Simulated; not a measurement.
# TiAsS4: from a guess to a relaxed structure, part 2 of 3

The task: take a trial cell of TiAsS4 to zero force and stress.

DFT PBE, scalar-relativistic, plane waves, PAW. The steps go on from the part before.

**3. A loose first relaxation**

File input.yaml:

```yaml
crystal:
  lattice:
    - [0.0, 4.16688731, 4.16688731]
    - [4.16688731, 0.0, 4.16688731]
    - [4.16688731, 4.16688731, 0.0]
  atoms:
    - { symbol: Ti, position: [0.75, 0.75, 0.75], spin: 1.0 }
    - { symbol: As, position: [0.0, 0.0, 0.0] }
    - { symbol: S, position: [0.375, 0.375, 0.875] }
    - { symbol: S, position: [0.375, 0.875, 0.375] }
    - { symbol: S, position: [0.875, 0.375, 0.375] }
    - { symbol: S, position: [0.375, 0.375, 0.375] }
basis:
  ecutwfc: 420
kpoints:
  mp_grid: { grid: [4, 4, 4] }
hamiltonian:
  xc: pbe
scf:
  occupations: { method: gaussian, width: 0.1 }
  lower_state_search: "off"
output:
  forces: true
  stress: true
  eigenvalues: true
  populations: true
magnetization:
  spin_polarized: true
relax:
  adjacent_minimum: "off"
  f_tol: 0.04
  max_steps: 70
  cell: { stress_tol: 0.4 }
```

The run is started by

```console
dft run input.yaml --threads 1 --pin off --max-ram 2560MiB --backend cpu --events-out ev --progress --plain --runs-dir out
```

The log of the run:

```text
Warning: RAYON_NUM_THREADS=1 ignored (pool sized by the plan → 1); use --threads N
Engine: dft, aarch64-unknown-linux-gnu
Pseudopotentials: kind: paw
Pseudopotential: Ti, paw, valence charge 12, recommended cutoff 420 eV (normal), Ti.paw
Pseudopotential: As, paw, valence charge 15, recommended cutoff 420 eV (normal), As.paw
Pseudopotential: S, paw, valence charge 6, recommended cutoff 420 eV (normal), S.paw
Functional definition: PBE
  parameter kappa = 0.804
  parameter beta = 0.06672455060314922
  exchange = pbe_x(kappa = kappa, mu = beta*pi^2/3)
  correlation = pbe_c(beta = beta)
Crystal: 6 atoms, lattice volume = 144.699 Å³
Basis set: ecut = 420 eV, 2741 PW (Γ), exchange–correlation on 80×80×80 points (8 copies of the dense FFT grid, shifted against one another)
Bands: 32, of which v1, the nominal top of the filled ones, is band 26 counted from 1 (25 counted from 0)
Symmetry: 24 space group operations
Space group: F-43m (ITA 216), of the structure as read, at distance tolerance 5.2e-5 Å
Magnetic group: BNS 216.74 (UNI 1576), of the structure as read, at distance tolerance 5.2e-5 Å
k-points: 8 of 64 (time reversal used)
Non-local potential: Ti, projectors of the file, l = 0: 3, l = 1: 2, l = 2: 3, l = 3: 1
Non-local potential: As, projectors of the file, l = 0: 2, l = 1: 2, l = 2: 3, l = 3: 1
Non-local potential: S, projectors of the file, l = 0: 2, l = 1: 2, l = 2: 2
PAW form: soft (Blöchl's): semilocal exchange-correlation on the pseudo side does not see the compensation charge
PAW one-centre angular grid: Ti, 590 points (default); XC on 64 Gauss nodes
PAW one-centre angular grid: As, 590 points (default); XC on 64 Gauss nodes
PAW one-centre angular grid: S, 110 points (default); XC on 64 Gauss nodes
Initial density: superposition of atomic densities (chi_scale 0.1, normalization cell, long waves kept (reshape's long-wave potential 0.01 eV rms))
Starting moments: Σ|m| = 1 μB on 1 of 6 sites
Initial wavefunctions: pseudopotential atomic-orbital guess
Functional: x = pbe(κ = 0.804, μ = 0.2195149727645171), c = pbe(β = 0.06672455060314922)
SCF iter   1: F=—  HF=-10961.968004 eV  |F-HF|=—  |Δ(HF+E_count)|=         —  Δρ=1.35e-1 (↑1.35e-1 ↓8.61e-2)  dr2=1.51e2  dr2_m=8.63e-1  M=1.965 μB ∫|m|=2.284 μB  β_m=1.00  ethr=3.10e-3  ⟨swp⟩=5.1  Hψ=1756  notcnv=0
preconditioner: auto → Kerker (q_TF=auto, 2.293 Å⁻¹)  [metal: Δε(μ)=0.035 eV  Ē_g=5.468 eV  σ=0.100 eV  W_gap=0.19  n_scr=26 (ndim 8)  ℏωp=17.7 eV  f_vac=0.000  D(μ)=9.17/eV (n_scr^D=112)]
spin=Collinear: Kerker preconditioning applied to the charge; magnetization (m = ρ↑ − ρ↓) channel mixes plain (no charge-response kernel on spin).
SCF iter   2: F=—  HF=-10966.111051 eV  |F-HF|=—  |Δ(HF+E_count)|=    4.14e0  Δρ=9.93e-2 (↑9.93e-2 ↓3.30e-2)  dr2=4.45e1  dr2_m=1.74e0  M=-0.170 μB ∫|m|=0.257 μB  β_m=0.30  ethr=3.10e-3  ⟨swp⟩=5.8  Hψ=1365  notcnv=0  defer=18
SCF iter   3: F=—  HF=-10960.623298 eV  |F-HF|=—  |Δ(HF+E_count)|=    5.49e0  Δρ=7.33e-2 (↑7.33e-2 ↓2.63e-2)  dr2=2.78e1  dr2_m=8.16e-1  M=-0.061 μB ∫|m|=0.231 μB  β_m=0.30  ethr=3.10e-3  ⟨swp⟩=4.5  Hψ=1177  notcnv=0  defer=22
SCF iter   4: F=—  HF=-10957.047443 eV  |F-HF|=—  |Δ(HF+E_count)|=    3.58e0  Δρ=3.08e-2 (↑3.08e-2 ↓9.41e-3)  dr2=4.28e0  dr2_m=2.57e-1  M=1.457 μB ∫|m|=1.811 μB  β_m=1.00  ethr=3.10e-3  ⟨swp⟩=4.9  Hψ=1831  notcnv=0  defer=13
SCF iter   5: F=—  HF=-10959.361616 eV  |F-HF|=—  |Δ(HF+E_count)|=    2.31e0  Δρ=1.22e-1 (↑1.22e-1 ↓3.81e-2)  dr2=7.27e1  dr2_m=2.59e0  M=3.355 μB ∫|m|=3.704 μB  β_m=1.00  ethr=3.10e-3  ⟨swp⟩=3.8  Hψ=1210  notcnv=0  defer=11
SCF iter   6: F=—  HF=-10957.546050 eV  |F-HF|=—  |Δ(HF+E_count)|=    1.82e0  Δρ=8.58e-2 (↑8.58e-2 ↓1.92e-2)  dr2=1.55e1  dr2_m=3.48e0  M=0.445 μB ∫|m|=0.763 μB  β_m=0.30  ethr=3.10e-3  ⟨swp⟩=4.4  Hψ=1352  notcnv=0  defer=8
SCF iter   7: F=—  HF=-10957.221920 eV  |F-HF|=—  |Δ(HF+E_count)|=   3.24e-1  Δρ=5.79e-2 (↑5.79e-2 ↓8.94e-3)  dr2=8.97e0  dr2_m=1.34e0  M=0.707 μB ∫|m|=0.960 μB  β_m=0.30  ethr=3.10e-3  ⟨swp⟩=2.7  Hψ=700  notcnv=0  defer=10
SCF iter   8: F=—  HF=-10957.034261 eV  |F-HF|=—  |Δ(HF+E_count)|=   1.88e-1  Δρ=3.54e-2 (↑3.54e-2 ↓4.40e-3)  dr2=4.07e0  dr2_m=4.20e-1  M=0.959 μB ∫|m|=1.186 μB  β_m=0.30  ethr=3.10e-3  ⟨swp⟩=3.1  Hψ=742  notcnv=0  defer=12
SCF iter   9: F=—  HF=-10957.000116 eV  |F-HF|=—  |Δ(HF+E_count)|=   3.41e-2  Δρ=2.46e-2 (↑2.46e-2 ↓4.55e-3)  dr2=2.48e0  dr2_m=1.54e-1  M=1.058 μB ∫|m|=1.271 μB  β_m=0.30  ethr=3.10e-3  ⟨swp⟩=1.3  Hψ=537  notcnv=0  defer=10
SCF iter  10: F=—  HF=-10956.942889 eV  |F-HF|=—  |Δ(HF+E_count)|=   5.72e-2  Δρ=1.37e-2 (↑1.37e-2 ↓1.98e-3)  dr2=5.47e-1  dr2_m=7.25e-2  M=1.603 μB ∫|m|=2.035 μB  β_m=1.00  ethr=3.10e-3  ⟨swp⟩=2.9  Hψ=737  notcnv=0  defer=9
SCF iter  11: F=—  HF=-10956.949211 eV  |F-HF|=—  |Δ(HF+E_count)|=   6.32e-3  Δρ=5.87e-3 (↑5.87e-3 ↓1.80e-3)  dr2=1.75e-1  dr2_m=6.69e-3  M=1.586 μB ∫|m|=2.208 μB  β_m=1.00  ethr=1.07e-3  ⟨swp⟩=2.1  Hψ=635  notcnv=0  defer=9
SCF iter  12: F=—  HF=-10956.977653 eV  |F-HF|=—  |Δ(HF+E_count)|=   2.84e-2  Δρ=8.70e-3 (↑8.70e-3 ↓2.46e-3)  dr2=3.88e-1  dr2_m=1.32e-2  M=1.601 μB ∫|m|=2.428 μB  β_m=1.00  ethr=3.42e-4  ⟨swp⟩=1.1  Hψ=544  notcnv=0  defer=10
SCF iter  13: F=—  HF=-10957.061321 eV  |F-HF|=—  |Δ(HF+E_count)|=   8.37e-2  Δρ=2.51e-2 (↑2.51e-2 ↓5.74e-3)  dr2=3.00e0  dr2_m=1.29e-1  M=1.830 μB ∫|m|=3.012 μB  β_m=1.00  ethr=3.42e-4  ⟨swp⟩=2.2  Hψ=583  notcnv=0  defer=10
SCF iter  14: F=—  HF=-10956.988835 eV  |F-HF|=—  |Δ(HF+E_count)|=   7.25e-2  Δρ=1.25e-2 (↑1.25e-2 ↓9.87e-3)  dr2=1.60e0  dr2_m=3.56e-3  M=1.664 μB ∫|m|=3.087 μB  β_m=1.00  ethr=3.42e-4  ⟨swp⟩=2.6  Hψ=764  notcnv=0  defer=10
SCF iter  15: F=—  HF=-10957.349866 eV  |F-HF|=—  |Δ(HF+E_count)|=   3.61e-1  Δρ=5.36e-2 (↑5.36e-2 ↓1.33e-2)  dr2=1.37e1  dr2_m=5.82e-1  M=2.433 μB ∫|m|=4.038 μB  β_m=1.00  ethr=3.42e-4  ⟨swp⟩=2.6  Hψ=701  notcnv=0  defer=10
SCF iter  16: F=—  HF=-10956.999772 eV  |F-HF|=—  |Δ(HF+E_count)|=   3.50e-1  Δρ=2.40e-2 (↑2.40e-2 ↓2.18e-2)  dr2=6.65e0  dr2_m=5.69e-3  M=2.080 μB ∫|m|=3.935 μB  β_m=0.30  ethr=3.42e-4  ⟨swp⟩=2.7  Hψ=793  notcnv=0  defer=11
Mixer restart at iter 16: flushing history
spin-set hold released at iteration 16 (site moments' squared step at or under half its running peak, from the soft ceiling on): the magnetisation degrees of freedom join the quasi-Newton model from the next iteration; the mixer history was flushed
SCF iter  17: F=—  HF=-10957.715883 eV  |F-HF|=—  |Δ(HF+E_count)|=   7.16e-1  Δρ=8.28e-2 (↑8.28e-2 ↓1.56e-2)  dr2=1.56e1  dr2_m=3.02e0  M=0.104 μB ∫|m|=1.252 μB  β_m=0.15  ethr=3.42e-4  ⟨swp⟩=4.1  Hψ=1358  notcnv=0  defer=14  recentre
SCF iter  18: F=—  HF=-10956.855467 eV  |F-HF|=—  |Δ(HF+E_count)|=   8.60e-1  Δρ=2.33e-2 (↑2.33e-2 ↓1.62e-2)  dr2=1.35e-1  dr2_m=5.15e-1  M=1.190 μB ∫|m|=2.697 μB  β_m=0.07  ethr=3.42e-4  ⟨swp⟩=3.8  Hψ=1172  notcnv=0  defer=19
SCF iter  19: F=—  HF=-10956.934608 eV  |F-HF|=—  |Δ(HF+E_count)|=   7.91e-2  Δρ=1.53e-2 (↑6.29e-3 ↓1.53e-2)  dr2=1.44e0  dr2_m=3.46e-2  M=1.605 μB ∫|m|=3.336 μB  β_m=0.08  ethr=2.64e-4  ⟨swp⟩=2.7  Hψ=737  notcnv=0  defer=16
SCF iter  20: F=—  HF=-10956.963947 eV  |F-HF|=—  |Δ(HF+E_count)|=   2.93e-2  Δρ=1.98e-2 (↑1.98e-2 ↓8.43e-3)  dr2=4.24e-1  dr2_m=2.62e-1  M=1.083 μB ∫|m|=2.474 μB  β_m=0.14  ethr=2.64e-4  ⟨swp⟩=2.8  Hψ=668  notcnv=0  defer=15
SCF iter  21: F=—  HF=-10956.987109 eV  |F-HF|=—  |Δ(HF+E_count)|=   2.32e-2  Δρ=5.69e-3 (↑5.69e-3 ↓4.08e-3)  dr2=1.18e-2  dr2_m=3.14e-2  M=1.205 μB ∫|m|=2.617 μB  β_m=0.43  ethr=2.64e-4  ⟨swp⟩=2.5  Hψ=705  notcnv=0  defer=12
SCF iter  22: F=—  HF=-10956.998190 eV  |F-HF|=—  |Δ(HF+E_count)|=   1.11e-2  Δρ=3.30e-3 (↑3.30e-3 ↓1.60e-3)  dr2=1.21e-2  dr2_m=7.82e-3  M=1.186 μB ∫|m|=2.527 μB  β_m=0.64  ethr=2.31e-5  ⟨swp⟩=2.1  Hψ=652  notcnv=0  defer=8
SCF iter  23: F=—  HF=-10957.001957 eV  |F-HF|=—  |Δ(HF+E_count)|=   3.77e-3  Δρ=5.97e-4 (↑5.97e-4 ↓4.73e-4)  dr2=4.99e-4  dr2_m=3.45e-4  M=1.218 μB ∫|m|=2.462 μB  β_m=0.72  ethr=2.31e-5  ⟨swp⟩=1.9  Hψ=609  notcnv=0  defer=8
SCF iter  24: F=—  HF=-10957.002726 eV  |F-HF|=—  |Δ(HF+E_count)|=   7.69e-4  Δρ=6.11e-4 (↑6.11e-4 ↓2.54e-4)  dr2=1.21e-3  dr2_m=1.45e-4  M=1.243 μB ∫|m|=2.405 μB  β_m=0.72  ethr=9.79e-7  ⟨swp⟩=2.3  Hψ=875  notcnv=0  defer=6
SCF iter  25: F=—  HF=-10957.002778 eV  |F-HF|=—  |Δ(HF+E_count)|=   5.23e-5  Δρ=4.37e-4 (↑4.37e-4 ↓1.55e-4)  dr2=5.34e-4  dr2_m=8.52e-5  M=1.259 μB ∫|m|=2.373 μB  β_m=0.75  ethr=9.79e-7  ⟨swp⟩=2.1  Hψ=837  notcnv=0  defer=6
SCF iter  26: F=—  HF=-10957.002808 eV  |F-HF|=—  |Δ(HF+E_count)|=   2.98e-5  Δρ=1.21e-4 (↑1.21e-4 ↓6.19e-5)  dr2=2.82e-5  dr2_m=8.82e-6  M=1.274 μB ∫|m|=2.351 μB  β_m=0.88  ethr=9.79e-7  ⟨swp⟩=1.2  Hψ=508  notcnv=0  defer=6
SCF iter  27: F=—  HF=-10957.002810 eV  |F-HF|=—  |Δ(HF+E_count)|=   1.81e-6  Δρ=9.13e-5 (↑9.13e-5 ↓2.10e-5)  dr2=1.73e-5  dr2_m=3.50e-6  M=1.286 μB ∫|m|=2.340 μB  β_m=0.94  ethr=5.54e-8  ⟨swp⟩=2.5  Hψ=849  notcnv=0  defer=6
SCF iter  28: F=—  HF=-10957.002814 eV  |F-HF|=—  |Δ(HF+E_count)|=   4.05e-6  Δρ=6.09e-5 (↑6.09e-5 ↓1.36e-5)  dr2=7.65e-6  dr2_m=1.64e-6  M=1.291 μB ∫|m|=2.337 μB  β_m=0.97  ethr=3.40e-8  ⟨swp⟩=1.9  Hψ=570  notcnv=0  defer=6
SCF iter  29: F=—  HF=-10957.002816 eV  |F-HF|=—  |Δ(HF+E_count)|=   1.39e-6  Δρ=1.93e-5 (↑1.93e-5 ↓6.47e-6)  dr2=1.67e-6  dr2_m=9.54e-8  M=1.295 μB ∫|m|=2.335 μB  β_m=0.82  ethr=1.50e-8  ⟨swp⟩=2.2  Hψ=661  notcnv=0  defer=6
iter 30 did not close the SCF: its close was put off for a magnetic moment that had not settled (scf_convergence_deferred on its scf_iter line)
SCF iter  30: F=-10957.002816 eV  HF=-10957.002816 eV  |F-HF|=9.36e-9  |Δ(HF+E_count)|=   1.52e-8  Δρ=4.87e-6 (↑4.87e-6 ↓2.13e-6)  dr2=2.57e-8  dr2_m=1.50e-8  M=1.296 μB ∫|m|=2.334 μB  β_m=0.87  ethr=1.96e-10  ⟨swp⟩=6.2  Hψ=2006  notcnv=0
iter 31 did not close the SCF: its close was put off for a magnetic moment that had not settled (scf_convergence_deferred on its scf_iter line)
SCF iter  31: F=-10957.002816 eV  HF=-10957.002816 eV  |F-HF|=2.68e-8  |Δ(HF+E_count)|=   2.75e-8  Δρ=3.82e-6 (↑3.82e-6 ↓8.11e-7)  dr2=3.24e-8  dr2_m=6.40e-9  M=1.296 μB ∫|m|=2.334 μB  β_m=0.92  ethr=5.03e-11  ⟨swp⟩=1.9  Hψ=1533  notcnv=0
SCF iter  32: F=-10957.002816 eV  HF=-10957.002816 eV  |F-HF|=4.00e-11  |Δ(HF+E_count)|=   4.91e-9  Δρ=3.07e-7 (↑3.07e-7 ↓2.99e-7)  dr2=8.79e-11  dr2_m=1.08e-10  M=1.297 μB ∫|m|=2.334 μB  ethr=5.03e-11  ⟨swp⟩=1.9  Hψ=1500  notcnv=0
SCF 1 converged in 32 iterations: F = -10957.002816 eV  dr2 = 8.79e-11
relax step   1: F+E_penalty+E_count = -10957.00281558 eV  Δ(F+E_penalty+E_count) = +0.000e0 eV  max|allowed force component| = 4.605e-2 eV/Å  Δτ_max = 0.0000 Å  P = -12.184 GPa  Ω = 144.699 Å³  (32 SCF iters, dr2 threshold 1.00e-7 eV, accepted)
[... 25 lines left out ...]
relax step   2: F+E_penalty+E_count = -10958.41947037 eV  Δ(F+E_penalty+E_count) = -1.417e0 eV  max|allowed force component| = 3.854e-2 eV/Å  Δτ_max = 0.0063 Å  P = -9.738 GPa  Ω = 124.552 Å³  energy of the carried Pulay correction = +1.129e-3 eV  (15 SCF iters, dr2 threshold 6.00e-7 eV, accepted)
[... 22 lines left out ...]
relax step   3: F+E_penalty+E_count = -10959.21097571 eV  Δ(F+E_penalty+E_count) = -7.915e-1 eV  max|allowed force component| = 1.105e-2 eV/Å  Δτ_max = 0.0102 Å  P = -3.068 GPa  Ω = 106.367 Å³  energy of the carried Pulay correction = +2.304e-3 eV  (15 SCF iters, dr2 threshold 6.00e-7 eV, accepted)
[... 20 lines left out ...]
relax step   4: F+E_penalty+E_count = -10959.24728206 eV  Δ(F+E_penalty+E_count) = -3.631e-2 eV  max|allowed force component| = 3.618e-2 eV/Å  Δτ_max = 0.0080 Å  P = +1.595 GPa  Ω = 99.652 Å³  energy of the carried Pulay correction = +2.783e-3 eV  (12 SCF iters, dr2 threshold 6.00e-7 eV, accepted)
[... 21 lines left out ...]
relax step   5: F+E_penalty+E_count = -10959.25744277 eV  Δ(F+E_penalty+E_count) = -1.016e-2 eV  max|allowed force component| = 5.443e-3 eV/Å  Δτ_max = 0.0069 Å  P = -0.272 GPa  Ω = 102.074 Å³  energy of the carried Pulay correction = +2.607e-3 eV  (12 SCF iters, dr2 threshold 6.00e-7 eV, accepted)
[... 14 lines left out ...]
relax step   6: F+E_penalty+E_count = -10959.25510784 eV  Δ(F+E_penalty+E_count) = +2.335e-3 eV  max|allowed force component| = 5.421e-3 eV/Å  Δτ_max = 0.0000 Å  P = -0.275 GPa  Ω = 102.074 Å³  stress off target by 2.75e-1 GPa  SCF on the basis re-selected at this cell (its energy is not comparable with the rows above)  (8 SCF iters)
basis re-selected at this cell: Δ(F+E_penalty+E_count) = +2.335e-3 eV, ΔP = -0.003 GPa vs the last step (what re-selecting the basis moved, of the pressure what is left beyond the Pulay correction that the steps carried, after the strain that the cell walked since its last selection, with what the two solves' SCF thresholds leave and, on support functions, any second-order correction that the steps lacked; it is no measure of the basis error at this ecutwfc). The dense FFT grid was sized anew with the basis: this SCF ran on 36×36×36 points, the steps before it on 40×40×40, so part of this shift can come from that change (see relax.cell in the input reference). This SCF's stress stands 2.75e-1 GPa from its target on what of the cell is left free (relax.cell.stress_tol is 4.00e-1 GPa) and its largest allowed force component is 5.42e-3 eV/Å (relax.f_tol is 4.00e-2 eV/Å): within both
SCF converged after 8 iterations
Magnetization: 1.1091 μB (26.0546 up, 24.9454 down)
Absolute magnetization: 1.1122 μB (∫|ρ↑−ρ↓|, with the PAW one-centre terms)
Spin contamination: 0.0602 ħ² per cell (⟨S²⟩ above its minimum at these occupations)
Per-site moments (μB) at R_I (Å): [(0.6679773103624432, 1.2677138744767822), (0.08195491978257774, 1.2696879089067257), (0.04157430586445361, 1.0726821461428957), (0.04157430586445366, 1.0726821461428957), (0.041574305864453646, 1.0726821461428957), (0.04157430586445372, 1.0726821461428957)]
Free energy (F): -10959.255108 eV
Harris-Foulkes:  -10959.255108 eV  (|F-HF|=1.80e-10)
Internal energy: -10959.219160 eV  (E = F + TS)
E sigma→0 (E₀):  -10959.237134 eV
Entropy (-TS):   -0.035948 eV (-5.991 meV/atom)
Fermi energy:    10.637059 eV
--- Per-component energies (eV) ---
  E_band       = -342.518452
  E_kinetic    = 792.026916
  E_local      = -2928.696532  (includes V_loc(G=0)·N_el)
  E_nonlocal   = -542.685273
  E_hartree    = 1419.863021
  E_xc         = -561.356459
  E_vxc        = -546.205206  (∫ρ·V_xc dr)
  E_paw        = -5282.302801  (= ΣΔE_a)
  E_vpaw       = 43.315979  (= ΣTr[D̂ρ^β])
  E_aug_tail   = 0.000137  (compensation charges beyond the density's cutoff)
  E_ewald      = -3856.068170
  E_smearing   = -0.035948  (= −TS)
  E_closure    = -0.000000  (closes the sum)
  Σ components = -10959.255108   (vs F -10959.255108, Δ=0.00e0)
--- Forces (eV/Å), atoms counted from 1 ---
  atom   1  Ti     0.00000000    -0.00000000    -0.00000000
  atom   2  As    -0.00000000    -0.00000000    -0.00000000
  atom   3  S      0.00542094     0.00542094    -0.00542094
  atom   4  S      0.00542094    -0.00542094     0.00542094
  atom   5  S     -0.00542094     0.00542094     0.00542094
  atom   6  S     -0.00542094    -0.00542094    -0.00542094
  max |Σ_I F_I| component: 4.77e-17 eV/Å
--- Stress (GPa, compression-positive) ---
       -0.275025       0.000000       0.000000
        0.000000      -0.275025      -0.000000
        0.000000      -0.000000      -0.275025
  P = ⅓ Tr σ = -0.2750 GPa (-2.750 kbar)
--- Band table (eV; the first three rows and the last of 16) ---
  k-point 0 ↑: bands = ["-47.6020", "-25.2221", "-25.2221", "-25.2221", "-25.2205", "-25.2205", "-23.8301", "-23.8301", "-23.8301", "-6.2582", "-1.3486", "-1.3486", "-1.3486", "0.6307", "1.9571", "4.0129", "4.0129", "4.0129", "5.7133", "5.7133", "9.1318", "9.1318", "9.1318", "11.3923", "11.3923", "11.3923", "11.5640", "11.5640", "11.8058", "11.8058", "11.8058", "12.2283"]
[... 3 lines left out ...]
--- Relaxed structure (5 steps of the walk, 5 accepted, 1 SCFs on fresh bases) ---
  F+E_penalty+E_count = -10959.25510784 eV   max|allowed force component| = 5.421e-3 eV/Å   (the final SCF, on the basis selected at the relaxed cell)
  cell:  # Å, volume = 102.0738 Å³
    - [5.498646821072795e-33, 3.709323706796589, 3.709323706796589]
    - [3.709323706796589, 1.5939967643389642e-32, 3.709323706796589]
    - [3.709323706796589, 3.709323706796589, 4.640980184972711e-33]
  atoms:
    - { symbol: Ti, position: [0.7500000000000001, 0.7500000000000001, 0.7500000000000001] }
    - { symbol: As, position: [7.805842288200746e-20, -4.3365790490004056e-20, -6.071210668600577e-20] }
    - { symbol: S, position: [0.376069735952368, 0.376069735952368, 0.8717907921428965] }
    - { symbol: S, position: [0.376069735952368, 0.8717907921428965, 0.37606973595236803] }
    - { symbol: S, position: [0.8717907921428965, 0.376069735952368, 0.37606973595236803] }
    - { symbol: S, position: [0.376069735952368, 0.376069735952368, 0.376069735952368] }
--- Löwdin populations: 6 sites ---
  site symbol       q [e]    m [muB]
     0     Ti     11.2312     0.7713
     1     As     15.1120     0.1093
     2      S      6.0372     0.0478
     3      S      6.0372     0.0478
     4      S      6.0372     0.0478
     5      S      6.0372     0.0478
  spilling = 0.009959 (of n_electrons = 51.000000)
```

It took 76 s on 1 thread of Arm Neoverse V2, shared host; peak memory 0.41 GiB.

The steps of the relaxation:

| step | energy from step 1 (eV/cell) | largest force component (eV/Å) | pressure (GPa) | volume (Å³) |
| --- | --- | --- | --- | --- |
| 1 | 0.0000 | 0.0460 | -12.18 | 144.70 |
| 2 | -1.4167 | 0.0385 | -9.74 | 124.55 |
| 3 | -2.2082 | 0.0111 | -3.07 | 106.37 |
| 4 | -2.2445 | 0.0362 | 1.60 | 99.65 |
| 5 | -2.2546 | 0.0054 | -0.27 | 102.07 |
| 6 | -2.2523 | 0.0054 | -0.28 | 102.07 |

Step 1 is the start. Step 6 repeats the geometry before it on a plane-wave basis chosen anew for that cell, so its energy need not be comparable with the rows above.

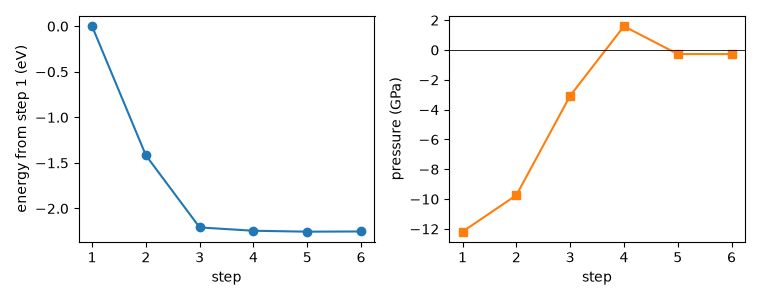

Energy and pressure along the relaxation.

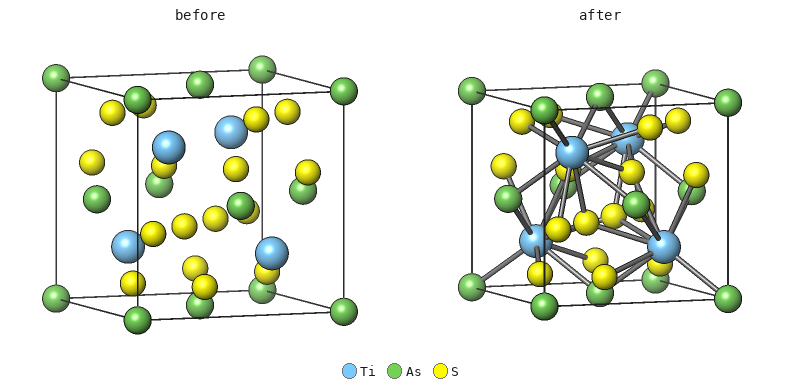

Before and after, at one scale.

Lengths and angles in the start's conventional setting:

|  | before | after | change |
| --- | --- | --- | --- |
| a (Å) | 8.334 | 7.419 | -11.0 % |
| b (Å) | 8.334 | 7.419 | -11.0 % |
| c (Å) | 8.334 | 7.419 | -11.0 % |
| volume (Å³/atom) | 24.12 | 17.01 | -29.5 % |
| shortest distance (Å) | 2.946 | 2.600 | -11.7 % |
| space group (0.01 Å) | F-43m | F-43m | same |

The run keeps the 24 symmetry operations of the start, so it could not have lowered the symmetry.

By site:

```csv
atom,moment in the atom's sphere (μB),Löwdin electrons
Ti1,0.67,11.23
As2,0.08,15.11
S3,0.04,6.04
S4,0.04,6.04
S5,0.04,6.04
S6,0.04,6.04
```

The Löwdin counts miss 0.51 of the 51 electrons, which the atomic orbitals do not span, so they are no charges.

(Part 2 of 3 ends here.)
